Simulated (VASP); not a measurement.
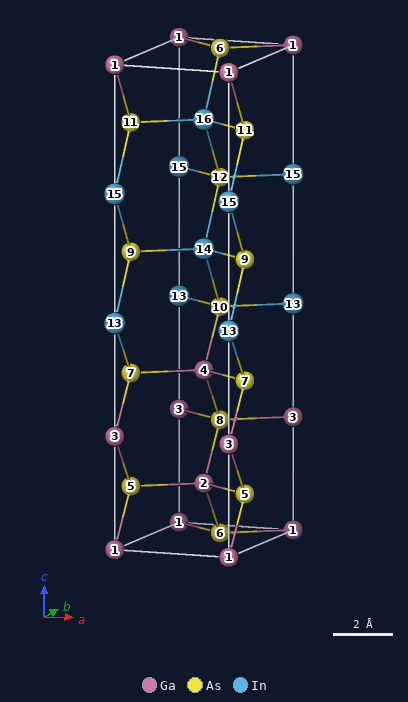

**Figure 1.** The starting structure (ball-and-stick view of the cell of the calculation, seen slightly off an axis; atoms are numbered from 1 in the order of the input). An atom can appear more than once, as a periodic image.

**Geometry relaxation, with input and output: InGaAs$_{2}$ (part 1 of 5)**

System: InGaAs$_{2}$ (interface cell, 16 atoms in the cell).
Method: Kohn-Sham DFT of a periodic cell, LDA, VASP PAW LDA potentials, recommended, no spin polarisation (VASP 6.6.1).

### INCAR
```
SYSTEM = InGaAs2
PREC = Accurate
ENCUT = 220
EDIFF = 1E-6
ISMEAR = 0
SIGMA = 0.05
LREAL = .FALSE.
LASPH = .TRUE.
NELM = 80
ALGO = Normal
ISIF = 3
LWAVE = .FALSE.
LCHARG = .FALSE.
GGA = CA
IBRION = 2
NSW = 40
EDIFFG = -0.02
LATTICE_CONSTRAINTS = .FALSE. .FALSE. .TRUE.
KPAR = 2
```

### KPOINTS
```
Automatic mesh
0
G
  3 2 1
  0 0 0
```

### POSCAR
```
InGaAs2
1.0
    4.1921905345      0.0000000000      0.0000000000
    0.0000000000      5.9286527100      0.0000000000
    0.0000000000      0.0000000000     16.7888202977
Ga As In
4 8 4
Direct
    0.0000000000      0.0000000000      0.0000000000
    0.5000000000      0.5000000000      0.1167312482
    0.0000000000      0.0000000000      0.2334624963
    0.5000000000      0.5000000000      0.3501937445
    0.0000000000      0.2500000000      0.1167312482
    0.5000000000      0.7500000000      0.0000000000
    0.0000000000      0.2500000000      0.3501937445
    0.5000000000      0.7500000000      0.2334624963
    0.0000000000      0.2500000000      0.6001937445
    0.5000000000      0.7500000000      0.4669249927
    0.0000000000      0.2500000000      0.8667312482
    0.5000000000      0.7500000000      0.7334624963
    0.0000000000      0.0000000000      0.4669249927
    0.5000000000      0.5000000000      0.6001937445
    0.0000000000      0.0000000000      0.7334624963
    0.5000000000      0.5000000000      0.8667312482
```

Launched with:
```bash
cat potpaw_LDA.64/Ga_d/POTCAR potpaw_LDA.64/As/POTCAR potpaw_LDA.64/In_d/POTCAR > POTCAR
mpirun -np 8 vasp_std > vasp.out
```

### OSZICAR
```
N       E                     dE             d eps       ncg     rms          rms(c)
DAV:   1     0.987396855780E+03    0.98740E+03   -0.40457E+04   728   0.112E+03
DAV:   2     0.635920161374E+02   -0.92380E+03   -0.88588E+03   792   0.339E+02
DAV:   3    -0.665149023097E+02   -0.13011E+03   -0.12577E+03   840   0.132E+02
DAV:   4    -0.740748118990E+02   -0.75599E+01   -0.74195E+01   888   0.316E+01
DAV:   5    -0.744208304272E+02   -0.34602E+00   -0.34493E+00  1008   0.629E+00    0.118E+01
DAV:   6    -0.724622702404E+02    0.19586E+01   -0.36937E+00   944   0.132E+01    0.607E+00
DAV:   7    -0.721925593427E+02    0.26971E+00   -0.17540E+00   976   0.463E+00    0.144E+00
DAV:   8    -0.721663079344E+02    0.26251E-01   -0.27636E-01   840   0.322E+00    0.922E-01
DAV:   9    -0.721669915728E+02   -0.68364E-03   -0.19848E-02   880   0.678E-01    0.776E-01
DAV:  10    -0.721663968656E+02    0.59471E-03   -0.52586E-03  1024   0.644E-01    0.343E-01
DAV:  11    -0.721661478772E+02    0.24899E-03   -0.14790E-03   896   0.388E-01    0.152E-01
DAV:  12    -0.721661357684E+02    0.12109E-04   -0.28139E-04   928   0.122E-01    0.295E-02
DAV:  13    -0.721661403101E+02   -0.45417E-05   -0.75151E-05   832   0.552E-02    0.368E-02
DAV:  14    -0.721661420806E+02   -0.17704E-05   -0.16762E-05   752   0.341E-02    0.735E-03
DAV:  15    -0.721661421613E+02   -0.80743E-07   -0.49632E-06   544   0.220E-02
   1 F= -.72166142E+02 E0= -.72160960E+02  d E =-.721661E+02
       N       E                     dE             d eps       ncg     rms          rms(c)
DAV:   1    -0.817994530922E+02   -0.96333E+01   -0.25089E+02   960   0.837E+01    0.212E+01
DAV:   2    -0.748166679092E+02    0.69828E+01   -0.28731E+01   912   0.482E+01    0.869E+00
DAV:   3    -0.731697448790E+02    0.16469E+01   -0.48700E+00   960   0.112E+01    0.449E+00
DAV:   4    -0.729000718694E+02    0.26967E+00   -0.66780E-01   992   0.602E+00    0.260E+00
DAV:   5    -0.728434211362E+02    0.56651E-01   -0.16485E-01   904   0.332E+00    0.664E-01
DAV:   6    -0.728438424122E+02   -0.42128E-03   -0.41698E-02   776   0.167E+00    0.413E-01
DAV:   7    -0.728443254562E+02   -0.48304E-03   -0.83867E-03  1000   0.736E-01    0.145E-01
DAV:   8    -0.728444149008E+02   -0.89445E-04   -0.20063E-03   912   0.490E-01    0.466E-02
DAV:   9    -0.728444338810E+02   -0.18980E-04   -0.55286E-04   912   0.175E-01    0.369E-02
DAV:  10    -0.728444500625E+02   -0.16181E-04   -0.19827E-04   872   0.992E-02    0.109E-02
DAV:  11    -0.728444507035E+02   -0.64102E-06   -0.45916E-05   816   0.713E-02    0.877E-03
DAV:  12    -0.728444528752E+02   -0.21717E-05   -0.23030E-05   672   0.153E-02    0.428E-03
DAV:  13    -0.728444528730E+02    0.21246E-08   -0.52357E-07   432   0.615E-03
   2 F= -.72844453E+02 E0= -.72844375E+02  d E =-.678311E+00
       N       E                     dE             d eps       ncg     rms          rms(c)
DAV:   1    -0.736482302097E+02   -0.80378E+00   -0.21364E+01   952   0.287E+01    0.525E+00
DAV:   2    -0.731476907696E+02    0.50054E+00   -0.22414E+00   912   0.107E+01    0.239E+00
DAV:   3    -0.729731679006E+02    0.17452E+00   -0.32725E-01   968   0.376E+00    0.833E-01
DAV:   4    -0.729635520228E+02    0.96159E-02   -0.75753E-02   808   0.138E+00    0.448E-01
DAV:   5    -0.729622832457E+02    0.12688E-02   -0.86269E-03   944   0.821E-01    0.188E-01
DAV:   6    -0.729622147776E+02    0.68468E-04   -0.15878E-03   872   0.489E-01    0.697E-02
DAV:   7    -0.729622447978E+02   -0.30020E-04   -0.48635E-04   896   0.149E-01    0.439E-02
DAV:   8    -0.729622512536E+02   -0.64558E-05   -0.99374E-05   920   0.727E-02    0.163E-02
DAV:   9    -0.729622509001E+02    0.35358E-06   -0.20480E-05   760   0.660E-02    0.745E-03
DAV:  10    -0.729622516311E+02   -0.73106E-06   -0.10900E-05   768   0.189E-02    0.295E-03
DAV:  11    -0.729622516342E+02   -0.30723E-08   -0.81990E-07   480   0.786E-03
   3 F= -.72962252E+02 E0= -.72961422E+02  d E =-.796109E+00
       N       E                     dE             d eps       ncg     rms          rms(c)
DAV:   1    -0.730249665995E+02   -0.62715E-01   -0.37191E+01   784   0.189E+01    0.150E+00
DAV:   2    -0.731657309171E+02   -0.14076E+00   -0.15273E+00   912   0.536E+00    0.507E-01
DAV:   3    -0.731673195934E+02   -0.15887E-02   -0.63049E-02  1024   0.154E+00    0.358E-01
DAV:   4    -0.731665549246E+02    0.76467E-03   -0.72879E-03   864   0.858E-01    0.197E-01
DAV:   5    -0.731664091952E+02    0.14573E-03   -0.22353E-03   968   0.435E-01    0.745E-02
DAV:   6    -0.731664528754E+02   -0.43680E-04   -0.65388E-04   896   0.117E-01    0.306E-02
DAV:   7    -0.731664516783E+02    0.11971E-05   -0.45570E-05   928   0.539E-02    0.116E-02
DAV:   8    -0.731664532914E+02   -0.16131E-05   -0.20154E-05   752   0.216E-02    0.715E-03
DAV:   9    -0.731664531754E+02    0.11601E-06   -0.15038E-06   536   0.243E-02
   4 F= -.73166453E+02 E0= -.73166450E+02  d E =-.204202E+00
       N       E                     dE             d eps       ncg     rms          rms(c)
DAV:   1    -0.731676692574E+02   -0.12160E-02   -0.20211E+00   776   0.437E+00    0.304E-01
DAV:   2    -0.731737677361E+02   -0.60985E-02   -0.65880E-02   904   0.997E-01    0.857E-02
DAV:   3    -0.731738169180E+02   -0.49182E-04   -0.24225E-03  1040   0.248E-01    0.732E-02
DAV:   4    -0.731737778037E+02    0.39114E-04   -0.15087E-04   800   0.115E-01    0.411E-02
DAV:   5    -0.731737639004E+02    0.13903E-04   -0.60283E-05   896   0.704E-02    0.927E-03
DAV:   6    -0.731737652465E+02   -0.13461E-05   -0.20298E-05   792   0.297E-02    0.579E-03
DAV:   7    -0.731737652766E+02   -0.30119E-07   -0.34297E-06   560   0.180E-02
   5 F= -.73173765E+02 E0= -.73173765E+02  d E =-.211514E+00
       N       E                     dE             d eps       ncg     rms          rms(c)
DAV:   1    -0.731857713142E+02   -0.12006E-01   -0.38888E+00   776   0.588E+00    0.502E-01
DAV:   2    -0.731964779088E+02   -0.10707E-01   -0.11488E-01   960   0.153E+00    0.144E-01
DAV:   3    -0.731965207088E+02   -0.42800E-04   -0.45273E-03  1040   0.387E-01    0.123E-01
DAV:   4    -0.731964446909E+02    0.76018E-04   -0.38726E-04   888   0.186E-01    0.755E-02
DAV:   5    -0.731964228416E+02    0.21849E-04   -0.10410E-04   880   0.962E-02    0.337E-02
DAV:   6    -0.731964191819E+02    0.36597E-05   -0.54040E-05   936   0.429E-02    0.123E-02
DAV:   7    -0.731964196573E+02   -0.47541E-06   -0.11574E-05   840   0.327E-02    0.688E-03
DAV:   8    -0.731964197169E+02   -0.59590E-07   -0.15523E-06   480   0.114E-02
   6 F= -.73196420E+02 E0= -.73196420E+02  d E =-.226544E-01
       N       E                     dE             d eps       ncg     rms          rms(c)
DAV:   1    -0.731922160688E+02    0.42036E-02   -0.45895E+00   784   0.639E+00    0.549E-01
DAV:   2    -0.732050692144E+02   -0.12853E-01   -0.13801E-01   984   0.169E+00    0.165E-01
DAV:   3    -0.732050449344E+02    0.24280E-04   -0.46034E-03  1008   0.395E-01    0.131E-01
DAV:   4    -0.732049402258E+02    0.10471E-03   -0.45520E-04   912   0.191E-01    0.783E-02
DAV:   5    -0.732049214355E+02    0.18790E-04   -0.10138E-04   920   0.938E-02    0.406E-02
DAV:   6    -0.732049151977E+02    0.62378E-05   -0.46268E-05   968   0.412E-02    0.131E-02
DAV:   7    -0.732049157691E+02   -0.57136E-06   -0.11581E-05   864   0.274E-02    0.785E-03
DAV:   8    -0.732049158068E+02   -0.37777E-07   -0.12970E-06   464   0.110E-02
   7 F= -.73204916E+02 E0= -.73204916E+02  d E =-.311505E-01
       N       E                     dE             d eps       ncg     rms          rms(c)
DAV:   1    -0.732186120483E+02   -0.13696E-01   -0.37578E+00   872   0.691E+00    0.882E-01
DAV:   2    -0.732199755979E+02   -0.13635E-02   -0.15695E-01   928   0.213E+00    0.362E-01
DAV:   3    -0.732174455525E+02    0.25300E-02   -0.13036E-02  1016   0.633E-01    0.202E-01
DAV:   4    -0.732167959061E+02    0.64965E-03   -0.18084E-03   936   0.334E-01    0.839E-02
DAV:   5    -0.732167314657E+02    0.64440E-04   -0.37150E-04   872   0.243E-01    0.258E-02
DAV:   6    -0.732167398670E+02   -0.84013E-05   -0.13558E-04   768   0.102E-01    0.169E-02
DAV:   7    -0.732167424812E+02   -0.26141E-05   -0.33903E-05   896   0.422E-02    0.105E-02
DAV:   8    -0.732167425945E+02   -0.11333E-06   -0.63593E-06   560   0.395E-02
   8 F= -.73216743E+02 E0= -.73216743E+02  d E =-.118268E-01
       N       E                     dE             d eps       ncg     rms          rms(c)
DAV:   1    -0.732192655082E+02   -0.25230E-02   -0.12538E+00   872   0.404E+00    0.508E-01
DAV:   2    -0.732196972514E+02   -0.43174E-03   -0.52034E-02   952   0.124E+00    0.210E-01
DAV:   3    -0.732188197374E+02    0.87751E-03   -0.40174E-03  1000   0.368E-01    0.115E-01
DAV:   4    -0.732185969156E+02    0.22282E-03   -0.66739E-04   920   0.215E-01    0.472E-02
DAV:   5    -0.732185773386E+02    0.19577E-04   -0.13995E-04   848   0.154E-01    0.156E-02
DAV:   6    -0.732185809901E+02   -0.36515E-05   -0.54144E-05   792   0.577E-02    0.102E-02
DAV:   7    -0.732185818944E+02   -0.90433E-06   -0.12123E-05   640   0.259E-02    0.506E-03
DAV:   8    -0.732185819023E+02   -0.78689E-08   -0.25652E-06   512   0.264E-02
   9 F= -.73218582E+02 E0= -.73218582E+02  d E =-.136661E-01
       N       E                     dE             d eps       ncg     rms          rms(c)
DAV:   1    -0.732243597377E+02   -0.57778E-02   -0.17616E+00   832   0.450E+00    0.471E-01
DAV:   2    -0.732276394463E+02   -0.32797E-02   -0.61800E-02   864   0.122E+00    0.180E-01
DAV:   3    -0.732272211714E+02    0.41827E-03   -0.43652E-03  1056   0.365E-01    0.131E-01
DAV:   4    -0.732270214260E+02    0.19975E-03   -0.45851E-04   912   0.199E-01    0.510E-02
DAV:   5    -0.732269942826E+02    0.27143E-04   -0.13570E-04   824   0.146E-01    0.162E-02
DAV:   6    -0.732269963743E+02   -0.20916E-05   -0.57194E-05   880   0.375E-02    0.107E-02
DAV:   7    -0.732269965000E+02   -0.12572E-06   -0.72742E-06   736   0.247E-02
  10 F= -.73226996E+02 E0= -.73226996E+02  d E =-.841460E-02
       N       E                     dE             d eps       ncg     rms          rms(c)
DAV:   1    -0.732251098547E+02    0.18865E-02   -0.65575E+00   840   0.877E+00    0.903E-01
DAV:   2    -0.732378961852E+02   -0.12786E-01   -0.23822E-01   880   0.241E+00    0.341E-01
DAV:   3    -0.732363975543E+02    0.14986E-02   -0.16549E-02  1040   0.708E-01    0.254E-01
DAV:   4    -0.732356819372E+02    0.71562E-03   -0.16176E-03   912   0.395E-01    0.997E-02
DAV:   5    -0.732355682459E+02    0.11369E-03   -0.49301E-04   808   0.278E-01    0.305E-02
DAV:   6    -0.732355769732E+02   -0.87273E-05   -0.22456E-04   888   0.692E-02    0.218E-02
DAV:   7    -0.732355769078E+02    0.65440E-07   -0.22107E-05   840   0.315E-02    0.109E-02
DAV:   8    -0.732355767052E+02    0.20258E-06   -0.28059E-06   536   0.232E-02
  11 F= -.73235577E+02 E0= -.73235577E+02  d E =-.169948E-01
       N       E                     dE             d eps       ncg     rms          rms(c)
DAV:   1    -0.732350515816E+02    0.52533E-03   -0.83375E-01   848   0.309E+00    0.323E-01
DAV:   2    -0.732365627540E+02   -0.15112E-02   -0.28542E-02   888   0.814E-01    0.126E-01
DAV:   3    -0.732363485658E+02    0.21419E-03   -0.18065E-03  1056   0.244E-01    0.878E-02
DAV:   4    -0.732362464421E+02    0.10212E-03   -0.22810E-04   912   0.131E-01    0.337E-02
DAV:   5    -0.732362371856E+02    0.92566E-05   -0.60776E-05   824   0.993E-02    0.119E-02
DAV:   6    -0.732362378835E+02   -0.69797E-06   -0.24622E-05   896   0.268E-02    0.722E-03
DAV:   7    -0.732362379836E+02   -0.10002E-06   -0.30312E-06   528   0.145E-02
  12 F= -.73236238E+02 E0= -.73236238E+02  d E =-.176561E-01
       N       E                     dE             d eps       ncg     rms          rms(c)
DAV:   1    -0.732380756763E+02   -0.18378E-02   -0.60667E-01   776   0.242E+00    0.174E-01
DAV:   2    -0.732397069257E+02   -0.16312E-02   -0.17770E-02   976   0.575E-01    0.612E-02
DAV:   3    -0.732396854209E+02    0.21505E-04   -0.57270E-04  1056   0.151E-01    0.485E-02
DAV:   4    -0.732396631669E+02    0.22254E-04   -0.77737E-05   888   0.738E-02    0.238E-02
DAV:   5    -0.732396595379E+02    0.36290E-05   -0.19720E-05   880   0.512E-02    0.972E-03
DAV:   6    -0.732396593695E+02    0.16835E-06   -0.86067E-06   816   0.157E-02
  13 F= -.73239659E+02 E0= -.73239659E+02  d E =-.342139E-02
       N       E                     dE             d eps       ncg     rms          rms(c)
DAV:   1    -0.732383527606E+02    0.13068E-02   -0.13553E+00   776   0.362E+00    0.260E-01
DAV:   2    -0.732419909369E+02   -0.36382E-02   -0.39664E-02   968   0.863E-01    0.875E-02
DAV:   3    -0.732419514612E+02    0.39476E-04   -0.13223E-03  1088   0.218E-01    0.728E-02
DAV:   4    -0.732419056538E+02    0.45807E-04   -0.15140E-04   872   0.109E-01    0.356E-02
DAV:   5    -0.732418957185E+02    0.99353E-05   -0.43990E-05   864   0.813E-02    0.122E-02
DAV:   6    -0.732418959250E+02   -0.20648E-06   -0.21450E-05   928   0.247E-02    0.922E-03
DAV:   7    -0.732418959476E+02   -0.22575E-07   -0.42914E-06   688   0.188E-02
  14 F= -.73241896E+02 E0= -.73241896E+02  d E =-.565796E-02
       N       E                     dE             d eps       ncg     rms          rms(c)
DAV:   1    -0.732418642802E+02    0.31645E-04   -0.25800E-02   784   0.501E-01    0.366E-02
DAV:   2    -0.732419347010E+02   -0.70421E-04   -0.76602E-04   984   0.119E-01    0.127E-02
DAV:   3    -0.732419337013E+02    0.99961E-06   -0.23200E-05  1040   0.318E-02    0.991E-03
DAV:   4    -0.732419327215E+02    0.97984E-06   -0.31317E-06   584   0.147E-02
  15 F= -.73241933E+02 E0= -.73241933E+02  d E =-.569474E-02
       N       E                     dE             d eps       ncg     rms          rms(c)
DAV:   1    -0.732432637942E+02   -0.13301E-02   -0.28362E-01   896   0.190E+00    0.234E-01
DAV:   2    -0.732433072386E+02   -0.43444E-04   -0.10313E-02   944   0.553E-01    0.996E-02
DAV:   3    -0.732431167437E+02    0.19049E-03   -0.83842E-04  1024   0.184E-01    0.546E-02
DAV:   4    -0.732430683286E+02    0.48415E-04   -0.13691E-04   896   0.108E-01    0.227E-02
DAV:   5    -0.732430636442E+02    0.46844E-05   -0.31808E-05   808   0.695E-02    0.810E-03
DAV:   6    -0.732430643397E+02   -0.69546E-06   -0.11709E-05   728   0.243E-02    0.471E-03
DAV:   7    -0.732430645314E+02   -0.19174E-06   -0.27704E-06   520   0.156E-02
  16 F= -.73243065E+02 E0= -.73243064E+02  d E =-.113181E-02
       N       E                     dE             d eps       ncg     rms          rms(c)
DAV:   1    -0.732438777391E+02   -0.81340E-03   -0.43472E-01   896   0.235E+00    0.290E-01
DAV:   2    -0.732439484377E+02   -0.70699E-04   -0.15848E-02   952   0.683E-01    0.123E-01
DAV:   3    -0.732436578315E+02    0.29061E-03   -0.12821E-03  1008   0.221E-01    0.673E-02
DAV:   4    -0.732435844830E+02    0.73349E-04   -0.20724E-04   896   0.130E-01    0.278E-02
DAV:   5    -0.732435773168E+02    0.71662E-05   -0.47372E-05   848   0.866E-02    0.100E-02
DAV:   6    -0.732435782838E+02   -0.96704E-06   -0.16721E-05   752   0.304E-02    0.587E-03
DAV:   7    -0.732435786143E+02   -0.33050E-06   -0.45185E-06   520   0.191E-02
  17 F= -.73243579E+02 E0= -.73243579E+02  d E =-.164589E-02
       N       E                     dE             d eps       ncg     rms          rms(c)
DAV:   1    -0.732441536824E+02   -0.57540E-03   -0.21100E-01   864   0.152E+00    0.168E-01
DAV:   2    -0.732444761595E+02   -0.32248E-03   -0.71366E-03   888   0.425E-01    0.664E-02
DAV:   3    -0.732444097385E+02    0.66421E-04   -0.50469E-04  1048   0.123E-01    0.467E-02
DAV:   4    -0.732443838167E+02    0.25922E-04   -0.60299E-05   912   0.710E-02    0.187E-02
DAV:   5    -0.732443807456E+02    0.30711E-05   -0.15217E-05   856   0.444E-02    0.569E-03
DAV:   6    -0.732443808247E+02   -0.79122E-07   -0.50815E-06   640   0.162E-02
  18 F= -.73244381E+02 E0= -.73244381E+02  d E =-.802210E-03
       N       E                     dE             d eps       ncg     rms          rms(c)
DAV:   1    -0.732445778180E+02   -0.19707E-03   -0.28130E-01   864   0.176E+00    0.194E-01
DAV:   2    -0.732450101760E+02   -0.43236E-03   -0.95573E-03   880   0.496E-01    0.759E-02
DAV:   3    -0.732449222110E+02    0.87965E-04   -0.68332E-04  1040   0.152E-01    0.543E-02
DAV:   4    -0.732448901666E+02    0.32044E-04   -0.91650E-05   872   0.103E-01    0.224E-02
DAV:   5    -0.732448851206E+02    0.50461E-05   -0.23975E-05   832   0.650E-02    0.658E-03
DAV:   6    -0.732448856904E+02   -0.56987E-06   -0.11088E-05   744   0.180E-02    0.367E-03
```

Time and hardware: the LDA cell relaxation behind this (16 atoms in its input) took 1.9 min of wall time on 8 MPI ranks of Intel Xeon Platinum 8488C (Sapphire Rapids). The host was shared, so the time is rough.
